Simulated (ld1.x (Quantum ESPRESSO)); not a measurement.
**Cerium: generating and testing a PAW potential**

Task: generate the file, and judge it by its errors in other configurations, its logarithmic derivatives, its ghosts and its cutoff.

The numbers are computed with ld1.x (Quantum ESPRESSO) 7.5 (LDA (PW92), scalar-relativistic, spin-unpolarised reference atom).

## (1) Settings

Typed settings, in words:

* element: cerium (Ce, Z = 58)
* type: PAW
* frozen core: [Kr] 4d10
* valence charge: 12
* reference configuration: 4f1 5s2 5p6 5d1 6s1 6p0 (charge +1)
* partial waves: 5s (bound): rcut 2.85, rcutus 3.05 bohr; 6s (bound): rcut 2.85, rcutus 3.05 bohr; 5p (bound): rcut 2.65, rcutus 2.95 bohr; 6p (bound, empty): rcut 2.65, rcutus 2.95 bohr; 5d (bound): rcut 2.55, rcutus 3.45 bohr; 5d channel at 0.25 Ry: rcut 2.55, rcutus 3.45 bohr; 4f (bound): rcut 1.65, rcutus 2.10 bohr; 4f channel at -0.1 Ry: rcut 1.65, rcutus 2.10 bohr
* local potential: all-electron potential smoothed inside 1.80 bohr (lloc = -2)
* core correction: a·sin(br)/r model core, default radius (core density twice the valence density)
* augmentation charge: PSQ, inside the norm-conserving radii

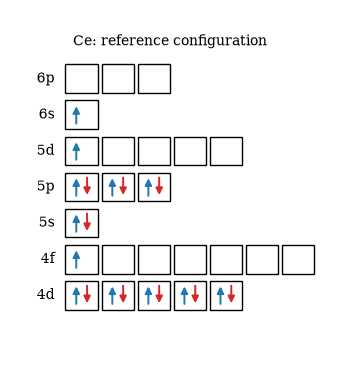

The outer shells as boxes. The arrows follow Hund's rule for the drawing; the calculation itself is spin-unpolarised.

An earlier all-electron run gives the scale for the radii.

All-electron outer shells of the reference configuration (LDA (PW92), scalar-relativistic, ld1.x):

```csv
shell,level (eV),outermost node (bohr),outermost maximum (bohr)
4p,-216.63,0.33,0.62
4d,-116.44,0.31,0.66
5s,-46.71,0.75,1.37
5p,-29.25,0.81,1.53
4f,-11.59,–,0.71
5d,-8.75,0.92,2.15
6s,-8.75,1.80,3.50
6p,-5.61,2.12,4.38
```

## (2) Generation

File Ce.in:

```
 &input
   title='Ce', zed=58., rel=1, dft='PW', iswitch=3,
   config='[Xe] 4f1 5d1 6s1 6p0',
   nld=4, rlderiv=3.75, eminld=-5.0, emaxld=5.0, deld=0.02
 /
 &inputp
   pseudotype=3, lpaw=.true., tm=.true., lloc=-2, rcloc=1.80,
   nlcc=.true.,
   which_augfun='PSQ', rmatch_augfun_nc=.true.,
   file_pseudopw='Ce.UPF', file_wfcaegen='ae.wfc', file_wfcncgen='nc.wfc', file_beta='beta', file_chi='chi', file_wfcusgen='us.wfc'
 /
8
5S  1  0   2.00   0.00  2.85  3.05  0.0
6S  2  0   1.00   0.00  2.85  3.05  0.0
5P  2  1   6.00   0.00  2.65  2.95  0.0
6P  3  1   0.00   0.00  2.65  2.95  0.0
5D  3  2   1.00   0.00  2.55  3.45  0.0
5D  3  2   0.00   0.25  2.55  3.45  0.0
4F  4  3   1.00   0.00  1.65  2.10  0.0
4F  4  3   0.00  -0.10  1.65  2.10  0.0
 &test
   configts(1)='4f1 5s2 5p6 5d1 6s1 6p0'
 /
```

Launch:

```bash
$ ld1.x < Ce.in > Ce.out
```

Output in Ce.out (without the banner and most projector matrices):

```text
     Program LD1 v.7.5
     --------------------------- All-electron run ----------------------------

     Ce
     scalar relativistic calculation

     atomic number is 58.00
     dft =PW   lsd =0 sic =0 latt =0  beta=0.20 tr2=1.0E-14
     Exchange-correlation= PW
                           (   1   4   0   0   0   0   0)
     mesh =1255 r(mesh) = 100.94310 a.u. xmin = -7.00 dx = 0.01250
     1 Ry =  13.60569312 eV, c = 137.03599908

     n l     nl                  e(Ry)          e(Ha)          e(eV)
     1 0     1S 1( 2.00)     -2957.2852     -1478.6426    -40235.9155
     2 0     2S 1( 2.00)      -473.9550      -236.9775     -6448.4864
     2 1     2P 1( 6.00)      -424.7308      -212.3654     -5778.7573
     3 0     3S 1( 2.00)      -102.3704       -51.1852     -1392.8207
     3 1     3P 1( 6.00)       -86.7141       -43.3571     -1179.8058
     4 0     4S 1( 2.00)       -21.0373       -10.5187      -286.2276
     4 1     4P 1( 6.00)       -15.9221        -7.9611      -216.6318
     3 2     3D 1(10.00)       -64.4157       -32.2079      -876.4207
     5 0     5S 1( 2.00)        -3.4329        -1.7165       -46.7072
     5 1     5P 1( 6.00)        -2.1502        -1.0751       -29.2551
     4 2     4D 1(10.00)        -8.5583        -4.2791      -116.4410
     4 3     4F 1( 1.00)        -0.8522        -0.4261       -11.5952
     5 2     5D 1( 1.00)        -0.6431        -0.3215        -8.7492
     6 0     6S 1( 1.00)        -0.6429        -0.3215        -8.7475
     6 1     6P 1( 0.00)        -0.4125        -0.2063        -5.6124

     final scf error:  5.9E-15 reached in  31 iterations

     Etot =  -17707.312153 Ry,   -8853.656076 Ha, -240920.255185 eV

     Ekin =   18764.326682 Ry,    9382.163341 Ha,  255301.670496 eV
     Encl =  -42881.185364 Ry,  -21440.592682 Ha, -583428.248815 eV
     Eh   =    6814.431545 Ry,    3407.215773 Ha,   92715.064414 eV
     Exc  =    -404.885016 Ry,    -202.442508 Ha,   -5508.741280 eV

     normalization and overlap integrals

     s(1S/1S) =  1.000000  <r> =   0.0246  <r2> =    0.0008  r(max) =   0.0158
     s(2S/2S) =  1.000000  <r> =   0.1053  <r2> =    0.0131  r(max) =   0.0887
     s(2P/2P) =  1.000000  <r> =   0.0924  <r2> =    0.0104  r(max) =   0.0717
     s(3S/3S) =  1.000000  <r> =   0.2790  <r2> =    0.0889  r(max) =   0.2534
     s(3P/3P) =  1.000000  <r> =   0.2770  <r2> =    0.0889  r(max) =   0.2502
     s(4S/4S) =  1.000000  <r> =   0.6377  <r2> =    0.4589  r(max) =   0.5928
     s(4P/4P) =  1.000000  <r> =   0.6752  <r2> =    0.5185  r(max) =   0.6154
     s(3D/3D) =  1.000000  <r> =   0.2537  <r2> =    0.0759  r(max) =   0.2049
     s(5S/5S) =  1.000000  <r> =   1.5138  <r2> =    2.5753  r(max) =   1.3697
     s(5P/5P) =  1.000000  <r> =   1.7549  <r2> =    3.4901  r(max) =   1.5327
     s(4D/4D) =  1.000000  <r> =   0.7448  <r2> =    0.6434  r(max) =   0.6551
     s(4F/4F) =  1.000000  <r> =   1.0947  <r2> =    1.5810  r(max) =   0.7061
     s(5D/5D) =  1.000000  <r> =   2.7224  <r2> =    8.7023  r(max) =   2.1480
     s(6S/6S) =  1.000000  <r> =   3.9398  <r2> =   17.3781  r(max) =   3.4975
     s(6P/6P) =  1.000000  <r> =   4.8946  <r2> =   26.8509  r(max) =   4.3800

     ------------------------ End of All-electron run ------------------------

     --------------------- Generating PAW atomic setup --------------------

      Generating local potential from pseudized AE potential:
      Matching radius rcloc =   1.8000
      Enforcing V''(0)=0 (lloc=-2)

      Local pseudo, rcloc= 1.803 Estimated cut-off energy=     9.70 Ry

      Computing core charge for nlcc:

       r > 1.09 : true rho core
       r < 1.09 : rho core = a sin(br)/r    a=  16.38  b=   2.48

      Integrated core pseudo-charge :   9.17
      Wfc-us  5S rcutus= 3.048  Estimated cut-off energy=     6.31 Ry
      Wfc-us  6S rcutus= 3.048  Estimated cut-off energy=    12.92 Ry
      Wfc-us  5P rcutus= 2.973  Estimated cut-off energy=     9.83 Ry
      Wfc-us  6P rcutus= 2.973  Estimated cut-off energy=    18.44 Ry
      Wfc-us  5D rcutus= 3.454  Estimated cut-off energy=     9.80 Ry
      Wfc-us  5D rcutus= 3.454  Estimated cut-off energy=    17.28 Ry
      Wfc-us  4F rcutus= 2.095  Estimated cut-off energy=    36.61 Ry
      Wfc-us  4F rcutus= 2.095  Estimated cut-off energy=    61.21 Ry

     Required augmentation: PSQ   radius:    3.450000

     Q pseudized with Bessel functions
     Expected ecutrho=     216.1922 due to l1=  3   l2=  3

     Estimated PAW energy = -467.909297 Ryd

     The PAW screened D coefficients
     1.11177     3.62777     0.00000     0.00000     0.00000     0.00000
     0.00000     0.00000
     3.62777     3.85783     0.00000     0.00000     0.00000     0.00000
     0.00000     0.00000
     0.00000     0.00000    -0.00514     1.20721     0.00000     0.00000
     0.00000     0.00000
     0.00000     0.00000     1.20721     0.98129     0.00000     0.00000
     0.00000     0.00000
     0.00000     0.00000     0.00000     0.00000    -0.05130     0.28510
     0.00000     0.00000
     0.00000     0.00000     0.00000     0.00000     0.28510     0.24983
     0.00000     0.00000
     0.00000     0.00000     0.00000     0.00000     0.00000     0.00000
    -1.40840    -1.14056
     0.00000     0.00000     0.00000     0.00000     0.00000     0.00000
    -1.14056    -2.90987

     The PAW descreened D coefficients (US)
     2.75005     0.47502     0.00000     0.00000     0.00000     0.00000
     0.00000     0.00000
     0.47502    -0.36148     0.00000     0.00000     0.00000     0.00000
     0.00000     0.00000
     0.00000     0.00000     2.46919    -0.21626     0.00000     0.00000
     0.00000     0.00000
     0.00000     0.00000    -0.21626    -1.90727     0.00000     0.00000
     0.00000     0.00000
     0.00000     0.00000     0.00000     0.00000     0.65732     0.54858
     0.00000     0.00000
     0.00000     0.00000     0.00000     0.00000     0.54858    -0.30687
     0.00000     0.00000
     0.00000     0.00000     0.00000     0.00000     0.00000     0.00000
     5.89209     2.29049
     0.00000     0.00000     0.00000     0.00000     0.00000     0.00000
     2.29049    -2.15183

     ------------------- End of pseudopotential generation -------------------

     [... the all-electron block is printed once more ...]


     Computing logarithmic derivative in   3.74652
     Computing logarithmic derivative in   3.74652
     Computing the partial wave expansion
     R is outside the sphere for l=    0 j= 0.00
     R is outside the sphere for l=    0 j= 0.00
     R is outside the sphere for l=    1 j= 0.00
     R is outside the sphere for l=    1 j= 0.00
     R is outside the sphere for l=    2 j= 0.00
     R is outside the sphere for l=    2 j= 0.00
     R is outside the sphere for l=    3 j= 0.00
     R is outside the sphere for l=    3 j= 0.00

     ---------------------- Testing the pseudopotential ----------------------

     Ce
     scalar relativistic calculation

     atomic number is 58.00   valence charge is 12.00
     dft = SLA  PW   NOGX NOGC   lsd =0 sic =0 latt =0  beta=0.20 tr2=1.0E-14
     mesh =1255 r(mesh) = 100.94310 xmin = -7.00 dx = 0.01250

     n l     nl             e AE (Ry)        e PS (Ry)    De AE-PS (Ry)
     4 3     4F   1( 1.00)       -0.85223       -0.85222       -0.00002
     1 0     5S   1( 2.00)       -3.43291       -3.43290       -0.00001
     2 1     5P   1( 6.00)       -2.15021       -2.15020       -0.00001
     3 2     5D   1( 1.00)       -0.64305       -0.64304       -0.00001
     2 0     6S   1( 1.00)       -0.64293       -0.64293       -0.00000
     3 1     6P   1( 0.00)       -0.41250       -0.41250       -0.00000

     eps = 2.6E-16  iter =  6

     Etot =  -17707.312153 Ry,   -8853.656076 Ha, -240920.255185 eV
     Etotps =  -467.909298 Ry,    -233.954649 Ha,   -6366.230317 eV

     Ekin =     139.791890 Ry,      69.895945 Ha,    1901.965559 eV
     Encl =    -260.922207 Ry,    -130.461103 Ha,   -3550.027471 eV
     Ehrt =      58.106065 Ry,      29.053032 Ha,     790.573289 eV
     Ecxc =    -404.885047 Ry,    -202.442523 Ha,   -5508.741694 eV
     (Ecc =     -15.894441 Ry,      -7.947221 Ha,    -216.254892 eV)

     ---------------------- End of pseudopotential test ----------------------
```

Run time: 2.5 s. Hardware: 1 thread of Neoverse-V1, shared host. This counts the later configuration tests of the new file too.

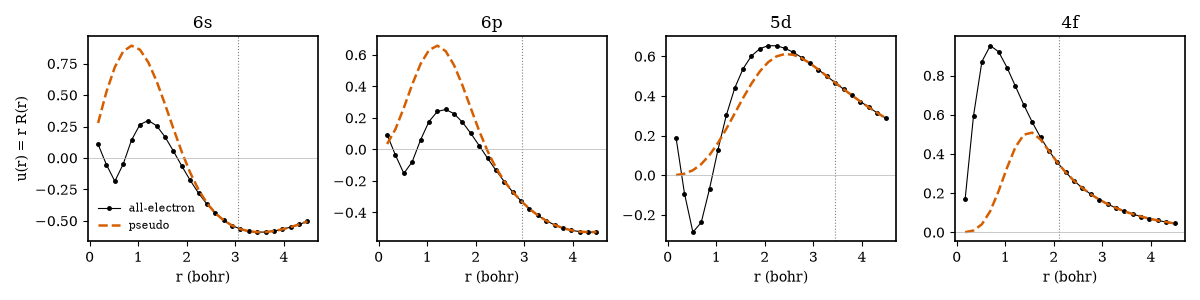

Bound waves of the atom and their pseudo partners (6s, 6p, 5d, 4f), with the matching radii dotted. The curves join 26 sampled radii, too few to resolve the innermost nodes.

## (3) Testing the new file in other configurations

File Ce.test.in:

```
 &input
   title='Ce', zed=58., rel=1, dft='PW', iswitch=2,
   config='[Xe] 4f1 5d1 6s1 6p0'
 /
 &test
   file_pseudo='Ce.UPF', nconf=10,
   configts(1)='4f1 5s2 5p6 5d1 6s1 6p0',
   configts(2)='4f1 5s2 5p6 5d1 6s2 6p0',
   configts(3)='4f1 5s2 5p6 5d1 6s0 6p0',
   configts(4)='4f1 5s2 5p6 5d0 6s0 6p0',
   configts(5)='4f1 5s2 5p6 5d0 6s2 6p0',
   configts(6)='4f0 5s2 5p6 5d2 6s1 6p0',
   configts(7)='4f1 5s1 5p6 5d1 6s2 6p0',
   configts(8)='4f2 5s2 5p6 5d1 6s0 6p0',
   configts(9)='4f1 5s2 5p6 5d1 6s1 6p0', lsdts(9)=1,
   configts(10)='4f1 5s2 5p6 5d1 6s2 6p0', lsdts(10)=1
 /
```

Launch:

```bash
$ ld1.x < Ce.test.in > Ce.test.out
```

Ce.test.out, the pseudopotential blocks, each with the warnings that came before it:

```text
     ---------------------- Testing the pseudopotential ----------------------

     Ce
     scalar relativistic calculation

     atomic number is 58.00   valence charge is 12.00
     dft =SLA  PW   NOGX NOGC   lsd =0 sic =0 latt =0  beta=0.20 tr2=1.0E-14
     mesh =1255 r(mesh) = 100.94310 xmin = -7.00 dx = 0.01250

     n l     nl             e AE (Ry)        e PS (Ry)    De AE-PS (Ry)
     4 3     4F   1( 1.00)       -0.85223       -0.85222       -0.00002
     1 0     5S   1( 2.00)       -3.43291       -3.43290       -0.00001
     2 1     5P   1( 6.00)       -2.15021       -2.15020       -0.00001
     3 2     5D   1( 1.00)       -0.64305       -0.64304       -0.00001
     2 0     6S   1( 1.00)       -0.64293       -0.64293       -0.00000
     3 1     6P   1( 0.00)       -0.41250       -0.41250       -0.00000

     eps = 2.6E-16  iter =  6

     Etot =  -17707.312153 Ry,   -8853.656076 Ha, -240920.255185 eV
     Etotps =  -467.909298 Ry,    -233.954649 Ha,   -6366.230317 eV

     Ekin =     139.791890 Ry,      69.895945 Ha,    1901.965559 eV
     Encl =    -260.922207 Ry,    -130.461103 Ha,   -3550.027471 eV
     Ehrt =      58.106065 Ry,      29.053032 Ha,     790.573289 eV
     Ecxc =    -404.885047 Ry,    -202.442523 Ha,   -5508.741694 eV
     (Ecc =     -15.894441 Ry,      -7.947221 Ha,    -216.254892 eV)

     ---------------------- End of pseudopotential test ----------------------

     Warning: n=1, l=0 expected 0 nodes, found 1
     ---------------------- Testing the pseudopotential ----------------------

     Ce
     [...]
     n l     nl             e AE (Ry)        e PS (Ry)    De AE-PS (Ry)
     4 3     4F   1( 1.00)       -0.41259       -0.41612        0.00353
     1 0     5S   1( 2.00)       -2.99354       -2.99420        0.00066
     2 1     5P   1( 6.00)       -1.71272       -1.71245       -0.00027
     3 2     5D   1( 1.00)       -0.23372       -0.23181       -0.00192
     2 0     6S   1( 2.00)       -0.28525       -0.28615        0.00090
     3 1     6P   1( 0.00)       -0.10359       -0.10229       -0.00131

     eps = 4.1E-15  iter = 26

     Etot =  -17707.772626 Ry,   -8853.886313 Ha, -240926.520240 eV
     Etotps =  -468.370457 Ry,    -234.185228 Ha,   -6372.504699 eV
     dEtot_ae =      -0.460473 Ry
     dEtot_ps =      -0.461159 Ry,   Delta E=       0.000686 Ry

     [...]
     ---------------------- End of pseudopotential test ----------------------

     ---------------------- Testing the pseudopotential ----------------------

     Ce
     [...]
     n l     nl             e AE (Ry)        e PS (Ry)    De AE-PS (Ry)
     4 3     4F   1( 1.00)       -1.36116       -1.35638       -0.00477
     1 0     5S   1( 2.00)       -3.94048       -3.93843       -0.00205
     2 1     5P   1( 6.00)       -2.65323       -2.65183       -0.00140
     3 2     5D   1( 1.00)       -1.10449       -1.10435       -0.00013
     2 0     6S   1( 0.00)       -1.02336       -1.02402        0.00066
     3 1     6P   1( 0.00)       -0.74094       -0.74159        0.00065

     eps = 4.6E-15  iter = 16

     Etot =  -17706.478597 Ry,   -8853.239299 Ha, -240908.914082 eV
     Etotps =  -467.076035 Ry,    -233.538018 Ha,   -6354.893199 eV
     dEtot_ae =       0.833556 Ry
     dEtot_ps =       0.833263 Ry,   Delta E=       0.000293 Ry

     [...]
     ---------------------- End of pseudopotential test ----------------------

     BEWARE! Errors in PS-KS equations
     Warning: n=2, l=0 expected 1 nodes, found 2
     Warning: n=2, l=1 expected 0 nodes, found 1
     Warning: n=3, l=1 expected 1 nodes, found 2
     ---------------------- Testing the pseudopotential ----------------------

     Ce
     [...]
     n l     nl             e AE (Ry)        e PS (Ry)    De AE-PS (Ry)
     4 3     4F   1( 1.00)       -2.13040       -2.47821        0.34781  !
     1 0     5S   1( 2.00)       -4.69707       -4.49998       -0.19709  !
     2 1     5P   1( 6.00)       -3.38805       -3.20122       -0.18682  !
     3 2     5D   1( 0.00)       -1.74938       -1.74938        0.00000
     2 0     6S   1( 0.00)       -1.52054       -1.52054        0.00000
     3 1     6P   1( 0.00)       -1.17304       -1.17304        0.00000

     eps = 2.9E-15  iter = 18

     Etot =  -17705.057563 Ry,   -8852.528782 Ha, -240889.579930 eV
     Etotps =  -420.561032 Ry,    -210.280516 Ha,   -5722.024338 eV
     dEtot_ae =       2.254590 Ry
     dEtot_ps =      47.348266 Ry,   Delta E=     -45.093676 Ry

     [...]
     ---------------------- End of pseudopotential test ----------------------
```

7 tests gave no usable energy difference (4f1 5s2 5p6 5d0 6s0 6p0; 4f1 5s2 5p6 5d0 6s2 6p0; 4f0 5s2 5p6 5d2 6s1 6p0; 4f1 5s1 5p6 5d1 6s2 6p0; others); the test run stopped with "negative rho".

Excitation and ionisation energies from 4f1 5s2 5p6 5d1 6s1 6p0, with the error of the potential. A star marks tests that logged a warning.

```csv
valence configuration,charge,ΔE all-electron (eV),error AE − PS (meV)
4f1 5s2 5p6 5d1 6s2 6p0 *,0,-6.265,+9.3
4f1 5s2 5p6 5d1 6s0 6p0,+2,11.341,+4.0
```

## (4) Does it scatter like the atom?

Taken from the files of the generation run. The phase is arctan(r·u′/u) with u = r·R, unwrapped, with energies in Ry. A pole is an energy at which the radial function vanishes at the test radius. The pseudo phase is shifted by a multiple of π to meet the all-electron one at the reference energy. Levels narrower than the energy grid can be missing from the poles. Left out: p, d, where the overlap operator is not positive , so their phases aren't trusted. The last column is the largest difference on the grid between −1 and +1 Ry.

```tsv
channel	radius (bohr)	reference (Ry)	poles AE	poles PS	window around the reference with phases within 0.05 rad (Ry)	largest difference near zero (rad)
s	3.75	-0.64	-3.42, 0.55	-3.42, 0.56, 3.28	below 2.1	0.005
f	3.75	-0.85	-0.84, 1.58	-0.84, 1.58	below 2.8	0.001
```

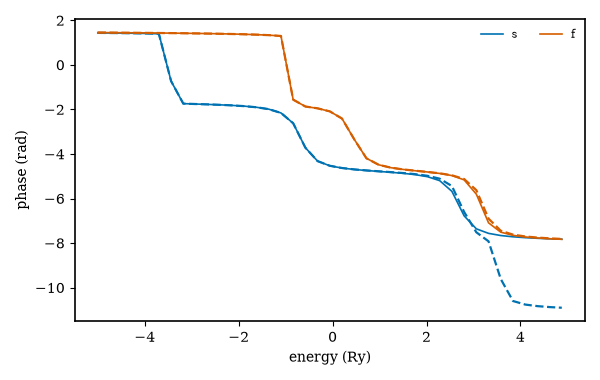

All-electron (solid) and pseudo (dashed) phases against energy.

## (5) Plane-wave convergence, by spherical Bessel functions

This step uses the generator's waves and projectors in a separate script. Basis: spherical Bessel functions vanishing at 20 bohr, q² up to the cutoff; potential fixed at the reference.

No cutoffs are read. The overlap operator is not positive in p, d (lowest eigenvalue -0.608), so the test is not defined there. The ghost test is not conclusive.

## (6) Summary of results

| quantity | value |
| --- | --- |
| cutoffs | not determined |
| bound ghosts | not determined |
| largest test error (AE − PS) | +9.3 meV, for 4f1 5s2 5p6 5d1 6s2 6p0 (one of 2 tests with a warning) (7 tests unsolved) |
| largest phase difference near zero energy, channels read | 0.005 rad |
| lowest eigenvalue of the overlap (Bessel basis) | -0.608 (d) |
| density cutoff estimated by the generator | 216 Ry |

What this shows: The overlap operator is not positive definite in p, d, so a plane-wave run would break down once the basis is large enough. The worst unpolarised test, 4f1 5s2 5p6 5d1 6s2 6p0, is off by 9.3 meV on 6.3 eV; by total energies transferability rates as good where solved. The test run broke off, so later configurations gave nothing; the verdict rests on few tests. No cutoffs are read. Ghosts could not be judged. Near zero energy the phases of the channels with partial waves that could be evaluated agree within 0.005 rad.
